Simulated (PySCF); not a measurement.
C4H12FNSi2

The calculation's input:

```
{"job": {"kind": "nmr", "xc": "PBE0", "basis": "pcSseg-1"}, "charge": 0, "multiplicity": 1}
C     -3.216203     0.008318     0.786077
C     -1.965016     0.406271     0.918585
C     -0.833522    -0.019480     0.024806
N     -0.080935     1.110679    -0.514162
C      0.140531    -0.914629     0.791062
Si     1.641241    -1.340005    -0.310207
Si     2.613121     0.545767    -1.199308
F      2.726964     1.712224    -0.079294
H     -3.512240    -0.663202    -0.003370
H     -3.994650     0.324965     1.459440
H     -1.682335     1.078274     1.720824
H     -1.234298    -0.579228    -0.828126
H      0.232109     1.710057     0.243122
H     -0.657619     1.671945    -1.131624
H      0.469811    -0.389271     1.690057
H     -0.383611    -1.810766     1.123349
H      1.155573    -2.238217    -1.371119
H      2.530089    -2.165657     0.527185
H      4.035567     0.340840    -1.509907
H      2.010276     1.221794    -2.340426
```

Run with:

```sh
OMP_NUM_THREADS=1 python probes_run.py task.json out
```

Geometry: GFN2-xTB.

Computed with PBE0/pcSseg-1, SCF density, gas phase, non-relativistic (PySCF).

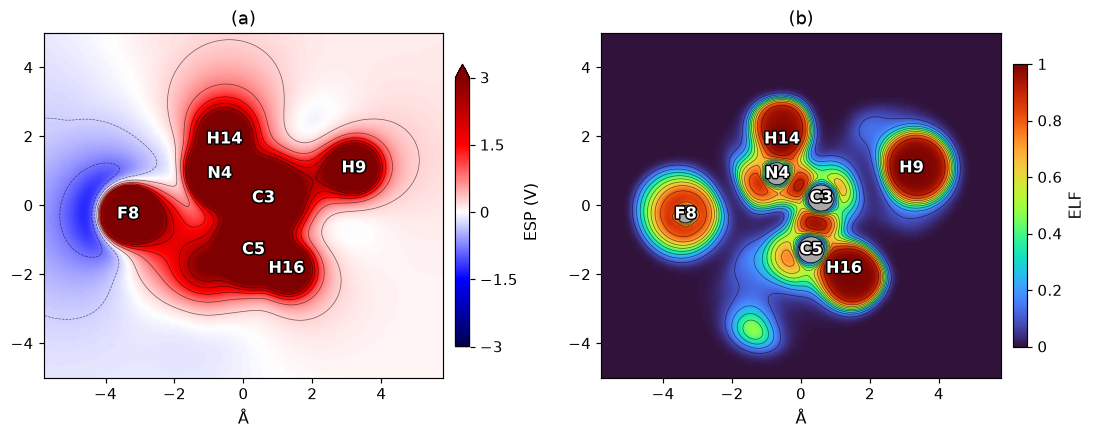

Figure 1. (a) electrostatic potential; (b) electron localisation function on the plane of atoms N4, C3 and C5. Grey discs cover the atomic cores in the ELF map.

> What does the map show?

- The plane passes through C, N, F and H nuclei.
- C–N (1.46 Å): the ELF peaks at about 0.95 between the atoms, as expected for a covalent bond.
- N–H (1.01 Å): the ELF climbs to about 1 towards the hydrogen, as it does in any bond to H: a covalent bond by its length.
- C–C (1.53 Å): the ELF peaks at about 0.95 between the atoms, as expected for a covalent bond.
- The ELF also peaks beside F8, away from the bonds: lone-pair regions.
- In this plane, outside the dense part of the molecule, the potential is most negative (−1.3 V) near F8.

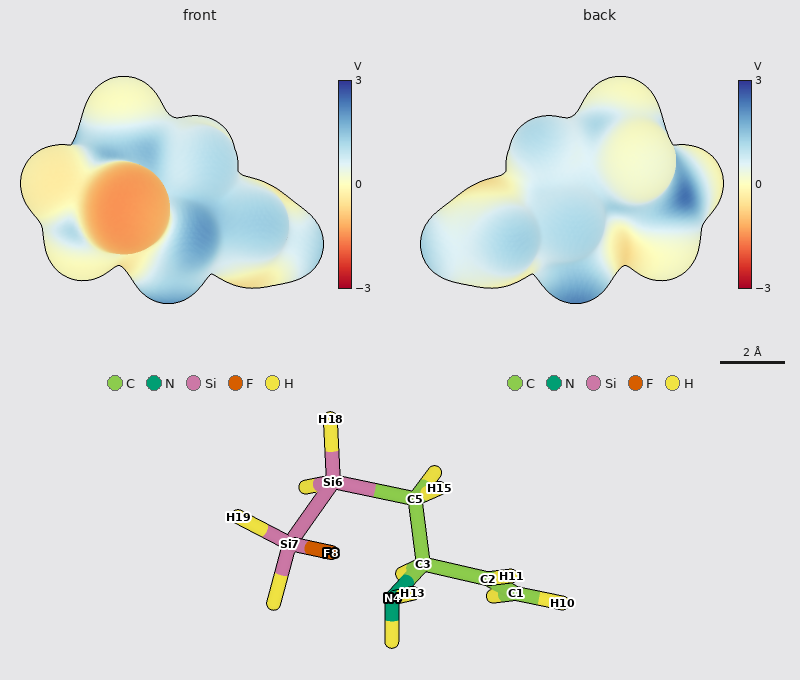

Figure 2. The molecular electrostatic potential painted on the density surface at 0.004 e/bohr³, seen from the front and from behind; red is negative and blue positive. The bare structure is drawn below in the same view.

> Describe the electrostatic potential map.

The most negative region (about −1.4 V) lies over F8, the most positive (about +2.2 V) over Si7 and H14.

Run time: the PBE0/pcSseg-1 NMR shielding run behind this (20 atoms in its input) took 55 s on one thread of Arm Neoverse V1, with a peak memory of 1 GiB. The host was shared with other jobs, which can slow a run.
